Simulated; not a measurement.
## 1T-IrO2 monolayer in a perpendicular field

Wanted: the out-of-plane response of the 1T-IrO2 monolayer. A positive field points along +c.

Program: an electronic-structure code. Level of theory: plane-wave DFT, PBE-D3(BJ), built-in PAW, in the first sound run; inputs show where later runs differ. Results are calculated unless marked as measured.

## Step 1: The starting structure

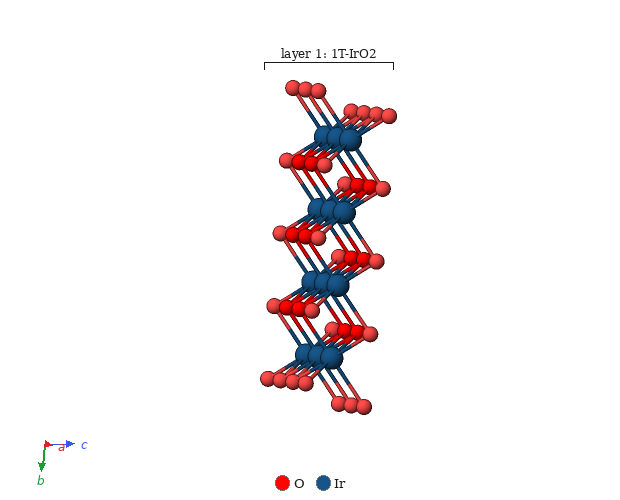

The starting structure, seen from the side, with the c axis across the page (oxygen red, iridium blue). 2×3×1 cells are drawn. Some periodic images of atoms are drawn too.

The cell holds 3 atoms: 2 O and 1 Ir. Cell: a = 2.810 Å, b = 2.810 Å, c = 35.361 Å, α = 90.0°, β = 90.0°, γ = 120.0°. Vacuum lies along c.

## Step 2: Relaxing the slab

The starting cell is a guess, so the in-plane lattice and the atoms are relaxed first, with the slab cut off from its images along the normal.

input.yaml reads:

```yaml
crystal:
  lattice:
    - [2.809607, 0.0, 0.0]
    - [-1.4048035, 2.4331910367, 0.0]
    - [0.0, 0.0, 35.3608367219]
  atoms:
    - { symbol: O, position: [0.6666666667, 0.3333333333, 0.4694459051] }
    - { symbol: Ir, position: [0.0, 0.0, 0.5], spin: 1.0 }
    - { symbol: O, position: [0.3333333333, 0.6666666667, 0.5305540949] }
  periodic: [true, true, false]
magnetization:
  spin_polarized: true
kpoints:
  mp_grid: { grid: [12, 12, 1] }
hamiltonian:
  xc: pbe
  dispersion: d3bj
scf:
  occupations: { method: fermi_dirac, width: 0.05 }
  convergence: { dr2_threshold: 1.0e-09 }
relax:
  f_tol: 0.004
  max_steps: 90
  cell: {}
output:
  write_potential: true
  write_density: true
  volumetric_format: npy
```

Run with:

```console
dft run input.yaml --threads 2 --pin off --max-ram 3072MiB --backend cpu --events-out ev --progress --plain --runs-dir out
```

Numbers of over 12 decimals in the logs are rounded to 6 here.

The log of the run:

```text
Warning: relax.cell: scf.convergence.dr2_threshold = 1e-9 eV is looser than the 2.02859027821e-10 eV advised for a relaxation that steers and ends on the stress (1e-10 eV for each atom of the cell: 3, times the square of relax.cell.stress_2d_tol = 0.05 N/m over 12.2 Å (the atoms' height at the walk's start and 5 Å past either face), 4.112e-2 GPa, over a crystal's default 0.05). What an SCF threshold leaves in a stress goes as its square root, and in the free energy as the threshold itself, and one threshold admits the most on a small cell: [figures from the program's tests cut] Set scf.convergence.dr2_threshold to 2.02859027821e-10 eV or tighter. [rest of the remark cut]
Engine: dft, x86_64-unknown-linux-gnu
Pseudopotentials: kind: paw
Pseudopotential: O, paw, valence charge 6, recommended cutoff 420 eV (normal), O.paw
Pseudopotential: Ir, paw, valence charge 17, recommended cutoff 420 eV (normal), Ir.paw
Functional definition: PBE
  parameter kappa = 0.804
  parameter beta = 0.066725
  exchange = pbe_x(kappa = kappa, mu = beta*pi^2/3)
  correlation = pbe_c(beta = beta)
Crystal: 3 atoms, lattice volume = 241.738 Å³
Basis set: ecut = 420 eV, 4763 PW (Γ), exchange–correlation on 40×40×480 points (8 copies of the dense FFT grid, shifted against one another)
Bands: 19, of which v1, the nominal top of the filled ones, is band 15 counted from 1 (14 counted from 0)
Symmetry: 12 space group operations
Space group: P-3m1 (ITA 164), of the structure as read, at distance tolerance 6.2e-5 Å
Magnetic group: BNS 164.85 (UNI 1315), of the structure as read, at distance tolerance 6.2e-5 Å
k-points: 19 of 144
Non-local potential: O, projectors of the file, l = 0: 2, l = 1: 2, l = 2: 1
Non-local potential: Ir, projectors of the file, l = 0: 3, l = 1: 2, l = 2: 2, l = 3: 1
PAW form: soft (Blöchl's): semilocal exchange-correlation on the pseudo side does not see the compensation charge
PAW one-centre angular grid: O, 110 points (default); XC on 64 Gauss nodes
PAW one-centre angular grid: Ir, 590 points (default); XC on 64 Gauss nodes
Initial density: superposition of atomic densities (neutral atoms: chi_scale 0, normalization atom)
Starting moments: Σ|m| = 1 μB on 1 of 3 sites
Initial wavefunctions: pseudopotential atomic-orbital guess
Functional: x = pbe(κ = 0.804, μ = 0.219515), c = pbe(β = 0.066725)
SCF iter   1: F=—  HF=-13067.941546 eV  |F-HF|=—  |Δ(HF+E_count)|=         —  Δρ=3.41e-2 (↑3.41e-2 ↓2.96e-2)  dr2=8.32e0  dr2_m=4.79e-2  M=0.946 μB ∫|m|=0.946 μB  β_m=0.30  ethr=3.10e-3  ⟨swp⟩=13.6  Hψ=6538  notcnv=0
Mixer restart at iter 1: flushing history
preconditioner: auto → LDOS  [metal: Δε(μ)=0.012 eV  Ē_g=13.966 eV  σ=0.050 eV  W_gap=0.06  n_scr=20 (ndim 8)  ℏωp=10.9 eV  f_vac=0.846  D(μ)=1.59/eV (n_scr^D=12)]
spin=Collinear: LDOS preconditioning applied to the charge; magnetization (m = ρ↑ − ρ↓) channel mixes plain (no charge-response kernel on spin).
SCF iter   2: F=—  HF=-13066.886724 eV  |F-HF|=—  |Δ(HF+E_count)|=    1.05e0  Δρ=2.19e-2 (↑2.19e-2 ↓1.81e-2)  dr2=3.57e0  dr2_m=3.07e-2  M=0.988 μB ∫|m|=0.988 μB  β_m=0.55  ethr=3.10e-3  ⟨swp⟩=3.6  Hψ=1833  notcnv=0
SCF iter   3: F=—  HF=-13066.105043 eV  |F-HF|=—  |Δ(HF+E_count)|=   7.82e-1  Δρ=4.51e-3 (↑3.11e-3 ↓4.51e-3)  dr2=2.48e-2  dr2_m=1.51e-2  M=0.999 μB ∫|m|=1.002 μB  β_m=0.67  ethr=3.10e-3  ⟨swp⟩=4.5  Hψ=1823  notcnv=0
SCF iter   4: F=—  HF=-13066.152151 eV  |F-HF|=—  |Δ(HF+E_count)|=         —  Δρ=2.03e-3 (↑1.02e-3 ↓2.03e-3)  dr2=2.26e-3  dr2_m=4.32e-3  M=0.991 μB ∫|m|=0.995 μB  β_m=0.67  ethr=8.55e-5  ⟨swp⟩=6.1  Hψ=2569  notcnv=0
SCF iter   5: F=—  HF=-13066.154064 eV  |F-HF|=—  |Δ(HF+E_count)|=   1.91e-3  Δρ=7.10e-4 (↑4.22e-4 ↓7.10e-4)  dr2=1.72e-4  dr2_m=6.32e-4  M=0.991 μB ∫|m|=0.995 μB  β_m=0.83  ethr=7.80e-6  ⟨swp⟩=4.5  Hψ=1881  notcnv=0
SCF iter   6: F=—  HF=-13066.154484 eV  |F-HF|=—  |Δ(HF+E_count)|=   4.21e-4  Δρ=1.39e-4 (↑1.39e-4 ↓6.73e-5)  dr2=6.94e-5  dr2_m=8.56e-6  M=0.991 μB ∫|m|=0.996 μB  β_m=0.80  ethr=5.93e-7  ⟨swp⟩=3.9  Hψ=2116  notcnv=0
SCF iter   7: F=—  HF=-13066.154514 eV  |F-HF|=—  |Δ(HF+E_count)|=   3.00e-5  Δρ=6.35e-5 (↑6.35e-5 ↓4.67e-5)  dr2=2.42e-5  dr2_m=4.43e-7  M=0.991 μB ∫|m|=0.996 μB  β_m=0.69  ethr=2.39e-7  ⟨swp⟩=3.4  Hψ=1651  notcnv=0
SCF iter   8: F=—  HF=-13066.154512 eV  |F-HF|=—  |Δ(HF+E_count)|=   1.99e-6  Δρ=2.76e-5 (↑2.76e-5 ↓2.60e-5)  dr2=6.69e-6  dr2_m=4.75e-8  M=0.991 μB ∫|m|=0.996 μB  β_m=0.70  ethr=8.34e-8  ⟨swp⟩=3.2  Hψ=1400  notcnv=0
SCF iter   9: F=—  HF=-13066.154514 eV  |F-HF|=—  |Δ(HF+E_count)|=   1.87e-6  Δρ=6.60e-6 (↑5.07e-6 ↓6.60e-6)  dr2=1.99e-7  dr2_m=7.98e-9  M=0.991 μB ∫|m|=0.996 μB  β_m=0.67  ethr=2.31e-8  ⟨swp⟩=3.7  Hψ=1615  notcnv=0
SCF iter  10: F=—  HF=-13066.154514 eV  |F-HF|=—  |Δ(HF+E_count)|=   2.93e-7  Δρ=1.26e-6 (↑1.26e-6 ↓1.13e-6)  dr2=5.34e-9  dr2_m=8.94e-10  M=0.991 μB ∫|m|=0.996 μB  β_m=0.75  ethr=6.87e-10  ⟨swp⟩=3.5  Hψ=1733  notcnv=0
SCF iter  11: F=—  HF=-13066.154515 eV  |F-HF|=—  |Δ(HF+E_count)|=   7.56e-8  Δρ=3.39e-7 (↑2.88e-7 ↓3.39e-7)  dr2=4.52e-10  dr2_m=9.60e-11  M=0.991 μB ∫|m|=0.996 μB  β_m=0.76  ethr=1.84e-11  ⟨swp⟩=3.6  Hψ=1759  notcnv=0
SCF iter  12: F=-13066.154515 eV  HF=-13066.154515 eV  |F-HF|=4.00e-10  |Δ(HF+E_count)|=   2.50e-8  Δρ=8.52e-8 (↑8.52e-8 ↓7.44e-8)  dr2=3.06e-11  dr2_m=2.40e-12  M=0.991 μB ∫|m|=0.996 μB  ethr=1.56e-12  ⟨swp⟩=9.0  Hψ=6215  notcnv=0
SCF 1 converged in 12 iterations: F = -13066.154515 eV  dr2 = 3.06e-11
  greatest PAW one-centre occupation: 1.000 electrons in one spin orbital (limit 2), on the Ir atom at site 1 (counted from 0), in its partial waves of l = 1
relax step   1: F+E_penalty+E_count = -13066.15451458 eV  Δ(F+E_penalty+E_count) = +0.000e0 eV  max|allowed force component| = 2.279e0 eV/Å  Δτ_max = 0.0000 Å  P = +27.894 N/m  Ω = 241.738 Å³  fix = [c, alpha, beta]  reactions: c +0.000 N/m  (12 SCF iters, accepted)
Crystal: 3 atoms, lattice volume = 265.950 Å³
Basis set: ecut = 420 eV, 5111 PW (Γ), exchange–correlation on 40×40×480 points (8 copies of the dense FFT grid, shifted against one another)
Initial density: handed on by an earlier stage of this run
Starting moments: Σ|m| = 1 μB on 1 of 3 sites; this step starts from the density that it was given
Initial wavefunctions: those handed on with the density
iter 1 solved again at ethr=3.28e-4 eV; its pass at ethr=3.10e-3 eV (dr2=9.51e-2 eV) is discarded
SCF iter   1: F=—  HF=-13066.759423 eV  |F-HF|=—  |Δ(HF+E_count)|=         —  Δρ=3.66e-3 (↑3.61e-3 ↓3.66e-3)  dr2=9.52e-2  dr2_m=2.32e-3  M=0.973 μB ∫|m|=0.980 μB  β_m=0.30  ethr=3.28e-4  ⟨swp⟩=3.0  Hψ=6323  notcnv=0
[...]
relax step   8: F+E_penalty+E_count = -13067.27236037 eV  Δ(F+E_penalty+E_count) = -1.145e-1 eV  max|allowed force component| = 9.157e-3 eV/Å  Δτ_max = 0.0000 Å  P = +2.393 N/m  Ω = 294.133 Å³  fix = [c, alpha, beta]  reactions: c +0.000 N/m  stress off target by 2.39e0 N/m on what of the cell is left free  SCF on the basis re-selected at this cell (its energy is not comparable with the rows above)  (8 SCF iters)
relax step   9: F+E_penalty+E_count = -13067.28275137 eV  Δ(F+E_penalty+E_count) = -1.039e-2 eV  max|allowed force component| = 3.653e-2 eV/Å  Δτ_max = 0.0151 Å  P = +0.450 N/m  Ω = 299.325 Å³  energy of the carried Pulay correction = -2.975e-3 eV  fix = [c, alpha, beta]  reactions: c +0.000 N/m  (11 SCF iters, accepted)
relax step  10: F+E_penalty+E_count = -13067.28265575 eV  Δ(F+E_penalty+E_count) = +9.562e-5 eV  max|allowed force component| = 3.449e-4 eV/Å  Δτ_max = 0.0086 Å  P = +0.007 N/m  Ω = 301.106 Å³  energy of the carried Pulay correction = -4.098e-3 eV  fix = [c, alpha, beta]  reactions: c +0.000 N/m  (9 SCF iters, accepted)
iter 1 solved again at ethr=9.91e-8 eV; its pass at ethr=3.10e-3 eV (dr2=2.87e-5 eV) is discarded
SCF iter   1: F=—  HF=-13067.285397 eV  |F-HF|=—  |Δ(HF+E_count)|=         —  Δρ=5.39e-5 (↑5.39e-5 ↓5.39e-5)  dr2=4.68e-6  dr2_m=2.54e-12  M=-0.000 μB ∫|m|=0.000 μB  β_m=0.65  ethr=9.91e-8  ⟨swp⟩=6.8  Hψ=9594  notcnv=0
preconditioner: auto → LDOS  [metal: Δε(μ)=0.009 eV  Ē_g=11.948 eV  σ=0.050 eV  W_gap=0.05  n_scr=18 (ndim 8)  ℏωp=9.8 eV  f_vac=0.861  D(μ)=3.41/eV (n_scr^D=16)]
spin=Collinear: LDOS preconditioning applied to the charge; magnetization (m = ρ↑ − ρ↓) channel mixes plain (no charge-response kernel on spin).
SCF iter   2: F=—  HF=-13067.286471 eV  |F-HF|=—  |Δ(HF+E_count)|=   1.07e-3  Δρ=1.77e-5 (↑1.77e-5 ↓1.77e-5)  dr2=4.11e-7  dr2_m=8.56e-13  M=-0.000 μB ∫|m|=0.000 μB  β_m=0.58  ethr=1.61e-8  ⟨swp⟩=3.1  Hψ=1568  notcnv=0
SCF iter   3: F=—  HF=-13067.286770 eV  |F-HF|=—  |Δ(HF+E_count)|=   2.99e-4  Δρ=4.14e-6 (↑4.14e-6 ↓4.14e-6)  dr2=3.94e-8  dr2_m=1.08e-13  M=-0.000 μB ∫|m|=0.000 μB  β_m=0.73  ethr=1.42e-9  ⟨swp⟩=3.6  Hψ=1822  notcnv=0
SCF iter   4: F=—  HF=-13067.286805 eV  |F-HF|=—  |Δ(HF+E_count)|=   3.47e-5  Δρ=6.12e-7 (↑6.09e-7 ↓6.12e-7)  dr2=1.93e-9  dr2_m=2.27e-14  M=-0.000 μB ∫|m|=0.000 μB  β_m=0.76  ethr=1.36e-10  ⟨swp⟩=4.0  Hψ=1701  notcnv=0
iter 5 met the thresholds in force, and the SCF goes on: an eigenvalue changes by 1.78 meV, over its tolerance of 0.05 meV (output.eigenvalues, Limitations)
SCF iter   5: F=-13067.286806 eV  HF=-13067.286806 eV  |F-HF|=1.79e-7  |Δ(HF+E_count)|=   1.45e-6  Δρ=2.22e-7 (↑2.21e-7 ↓2.22e-7)  dr2=4.81e-10  dr2_m=6.29e-15  M=-0.000 μB ∫|m|=0.000 μB  β_m=0.88  ethr=3.45e-12  ⟨swp⟩=17.7  Hψ=6997  notcnv=0
SCF iter   6: F=-13067.286806 eV  HF=-13067.286806 eV  |F-HF|=5.20e-10  |Δ(HF+E_count)|=   1.79e-7  Δρ=4.50e-8 (↑4.45e-8 ↓4.50e-8)  dr2=1.96e-11  dr2_m=1.66e-15  M=-0.000 μB ∫|m|=0.000 μB  ethr=1.66e-12  ⟨swp⟩=10.8  Hψ=5461  notcnv=0
the starting moments were not kept: the SCF closed with an absolute magnetisation of 4.5e-7 μB, where they sum to 1 μB in size (1 site). That is at most 0.1 of that sum. Measured as dr2_m measures the in/out step, that magnetisation stands 6.5e-14 eV from none, at or under the dr2_threshold of 1.0e-9 eV: it is no larger than a step whose dr2_m would equal this threshold.
SCF 11 converged in 6 iterations: F = -13067.286806 eV  dr2 = 1.96e-11
relax step  11: F+E_penalty+E_count = -13067.28680644 eV  Δ(F+E_penalty+E_count) = -4.151e-3 eV  max|allowed force component| = 8.267e-4 eV/Å  Δτ_max = 0.0000 Å  P = +0.031 N/m  Ω = 301.106 Å³  fix = [c, alpha, beta]  reactions: c +0.000 N/m  stress off target by 3.09e-2 N/m on what of the cell is left free  SCF on the basis re-selected at this cell (its energy is not comparable with the rows above)  (6 SCF iters)
basis re-selected at this cell: Δ(F+E_penalty+E_count) = -4.151e-3 eV, ΔP = +0.024 N/m vs the last step (what re-selecting the basis moved, of the pressure what is left beyond the Pulay correction that the steps carried, after the strain that the cell walked since its last selection, with what the two solves' SCF thresholds leave and, on support functions, any second-order correction that the steps lacked; it is no m [...]
WARN: The output density's exchange-correlation potential varies sharply where the density is thin. Do not read a vacuum level from v_tot or v_xc, or from such a field of the output density. On a cell that repeats whose density bears no net charge and no dipole along the vacuum's axis use v_es (v_loc + v_h of the components); under efield.dipole_correction with no amplitude use v_es + v_field, which holds any externa [...]
SCF converged after 6 iterations
an eigenvalue changed by more than its tolerance at an iteration that met the thresholds in force, so the SCF went on 1 time: the last check found none over its tolerance
Magnetization: -0.0000 μB (14.5000 up, 14.5000 down)
Absolute magnetization: 0.0000 μB (∫|ρ↑−ρ↓|, with the PAW one-centre terms)
Spin contamination: 0.0000 ħ² per cell (⟨S²⟩ above its minimum at these occupations)
Per-site moments (μB) at R_I (Å): [(-7.708205865898954e-8, 0.833790), (-2.0317159272405066e-7, 0.833790), (-7.708205861315324e-8, 0.833790)]
Free energy (F): -13067.286806 eV
Harris-Foulkes:  -13067.286806 eV  (|F-HF|=5.20e-10)
Internal energy: -13067.260825 eV  (E = F + TS)
E sigma→0 (E₀):  -13067.273816 eV
Entropy (-TS):   -0.025982 eV (-8.661 meV/atom)
Fermi energy:    -6.323437 eV
--- Per-component energies (eV) ---
  E_band       = -810.605409
  E_kinetic    = 968.886322
  E_local      = -73488.729070  (includes V_loc(G=0)·N_el)
  E_nonlocal   = 169.695621
  E_hartree    = 36162.776523
  E_xc         = -412.232067
  E_vxc        = -483.957884  (∫ρ·V_xc dr)
  E_paw        = -9538.704968  (= ΣΔE_a)
  E_vpaw       = -302.058625  (= ΣTr[D̂ρ^β])
  E_aug_tail   = 0.004943  (compensation charges beyond the density's cutoff)
  E_ewald      = 33071.419651
  E_disp       = -0.377778  (pairwise vdW)
  E_smearing   = -0.025982  (= −TS)
  E_closure    = -0.000000  (closes the sum)
  Σ components = -13067.286806   (vs F -13067.286806, Δ=0.00e0)
--- Forces (eV/Å), atoms counted from 1 ---
  atom   1  O     -0.00000000     0.00000000    -0.00082671
  atom   2  Ir    -0.00000000    -0.00000000     0.00000000
  atom   3  O      0.00000000    -0.00000000     0.00082671
  max |Σ_I F_I| component: 9.25e-18 eV/Å
--- 2D stress c σ (N/m, compression-positive) ---
        0.030863      -0.000000      -0.000000
        0.000000       0.030863      -0.000000
       -0.000000      -0.000000       0.000000
  P = ½ c Tr σ = 0.0309 N/m
--- Band table (eV; the first three rows and the last of 38) ---
  k-point 0 ↑: bands = [... 11 lower, -9.2644, -8.2646, -8.2646, -5.8382, -1.9328, -1.9328, -1.6667, -0.5200]
  k-point 1 ↑: bands = [... 11 lower, -9.2723, -7.9104, -7.9067, -5.8022, -2.2717, -2.0171, -1.4388, -0.3332]
  k-point 2 ↑: bands = [... 11 lower, -9.1321, -7.4830, -7.3898, -5.8287, -2.9449, -2.2157, -0.7962, 0.1025]
  k-point 18 ↓: bands = [... 11 lower, -9.9168, -8.0590, -6.3609, -6.3609, -3.3648, -3.3648, 4.1276, 4.2550]
  the weakly bound empty levels are not read free of the cell's end (no_gap_told)
--- Relaxed structure (9 steps of the walk, 8 accepted, 2 SCFs on fresh bases) ---
  F+E_penalty+E_count = -13067.28680644 eV   max|allowed force component| = 8.267e-4 eV/Å   (the final SCF, on the basis selected at the relaxed cell)
  cell:  # Å, volume = 301.1055 Å³
    - [3.135688, 0, 0]
    - [-1.567844, 2.715585, 0]
    - [0, 0, 35.3608367219]
  atoms:
    - { symbol: O, position: [0.666667, 0.333333, 0.474577] }
    - { symbol: Ir, position: [0, 0, 0.500000] }
    - { symbol: O, position: [0.333333, 0.666667, 0.525423] }
```

It took 72 s on 2 threads of AMD EPYC 7B13 (Zen 3), shared host; peak memory 0.69 GiB.

Relaxation path:

```
step  energy less that of the first step (eV)  largest force component (eV/Å)  volume (Å³)
   1                                   0.0000                          2.2790       241.74
   2                                  -0.7131                          0.0519       265.95
   3                                  -0.9574                          0.7557       288.88
   4                                  -0.9422                          0.0260       306.31
   5                                  -1.0009                          0.1460       295.21
   6                                  -1.0029                          0.0317       294.64
   7                                  -1.0033                          0.0014       294.13
  8*                                  -1.1178                          0.0092       294.13
   9                                  -1.1282                          0.0365       299.32
  10                                  -1.1281                          0.0003       301.11
 11*                                  -1.1323                          0.0008       301.11
```

Relaxation steps marked * repeat the geometry before them on a plane-wave basis chosen anew for their cell, so energy and pressure can jump there. Relaxation step 4 was tried and not accepted.

The run keeps the 12 symmetry operations that it works with, so distortions that break them were not tested.

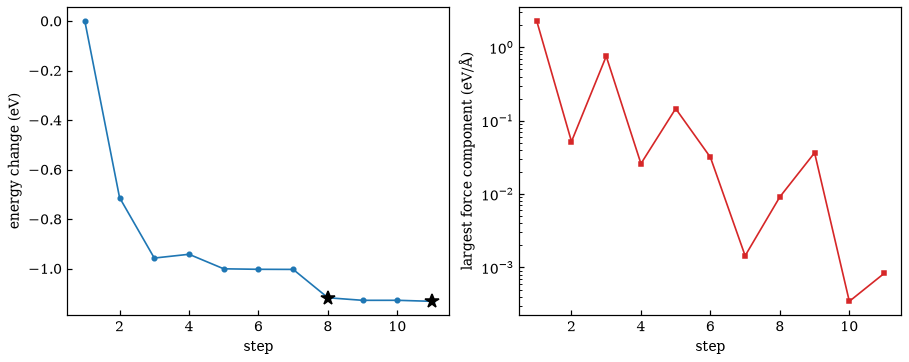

Energy and largest force along the relaxation. Stars mark steps on a basis chosen anew.

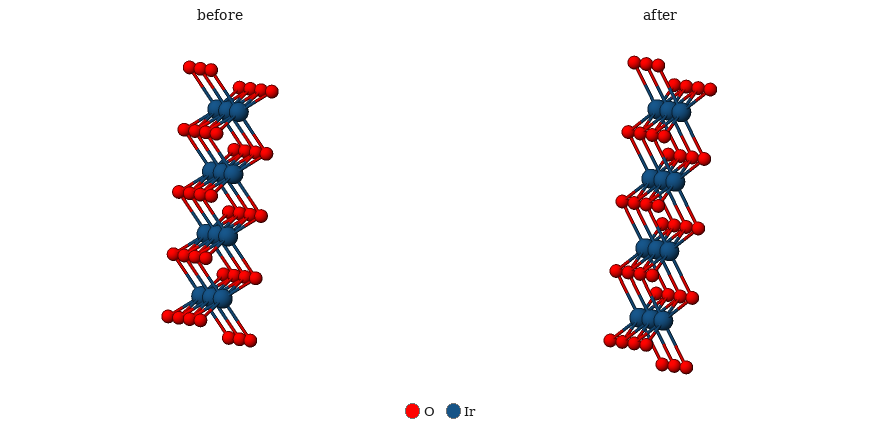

Before and after, at one scale.

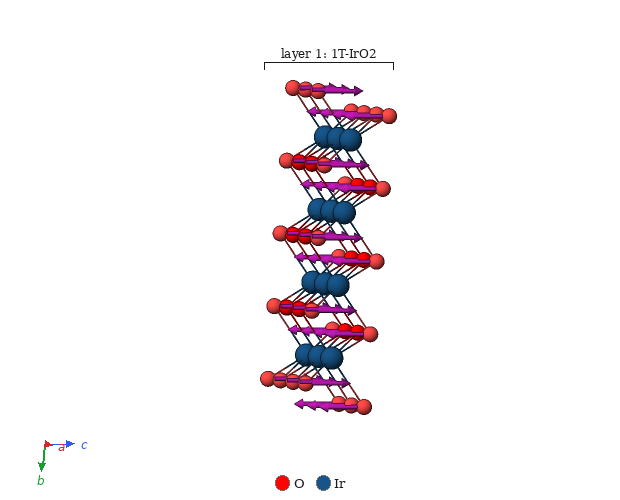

Displacements in the relaxation, exaggerated, measured against the changing cell; the longest in the cell stands for 0.18 Å. 2×3×1 cells are drawn. Some periodic images of atoms are drawn too.

```
cell as run  before  after   change
      a (Å)   2.810  3.136  +11.6 %
      b (Å)   2.810  3.136  +11.6 %
```

The atoms that moved most (Å, along periodic axes as changes of fractional coordinates times the final cell, across vacuum about the mean position):

```
atom     dx     dy      dz  length
  O1  0.000  0.000   0.181   0.181
  O3  0.000  0.000  -0.181   0.181
```

Final coordinates:

```cif
data_structure
_symmetry_space_group_name_H-M 'P 1'
_symmetry_Int_Tables_number 1
_cell_length_a 3.1357
_cell_length_b 3.1357
_cell_length_c 35.3608
_cell_angle_alpha 90.000
_cell_angle_beta 90.000
_cell_angle_gamma 120.000
_cell_volume 301.11
loop_
_atom_site_label
_atom_site_type_symbol
_atom_site_fract_x
_atom_site_fract_y
_atom_site_fract_z
_atom_site_occupancy
O1 O 0.66667 0.33333 0.47458 1
Ir2 Ir 0.00000 0.00000 0.50000 1
O3 O 0.33333 0.66667 0.52542 1
```

This step gave:

| Quantity | Value |
| --- | --- |
| energy at zero smearing | -13067.2738 eV |

The lattice constant a goes from 2.810 to 3.136 Å.

[end of part 1 of 3]

[Logs are printed without paths, hosts, clocks, repeated set-up lines and the standing remarks that a program may print on its own settings, such as how far it seeks lower states.]

[Hosts, paths, dates, database ids (printed as entryN), source tags and the programs' standing remarks are cut or masked in the printed files.]

[Maps of the electrostatic potential energy from the program leave out the sawtooth potential of an applied field or a dipole correction, so their vacuum need not be flat; planar profiles and work functions include it.]
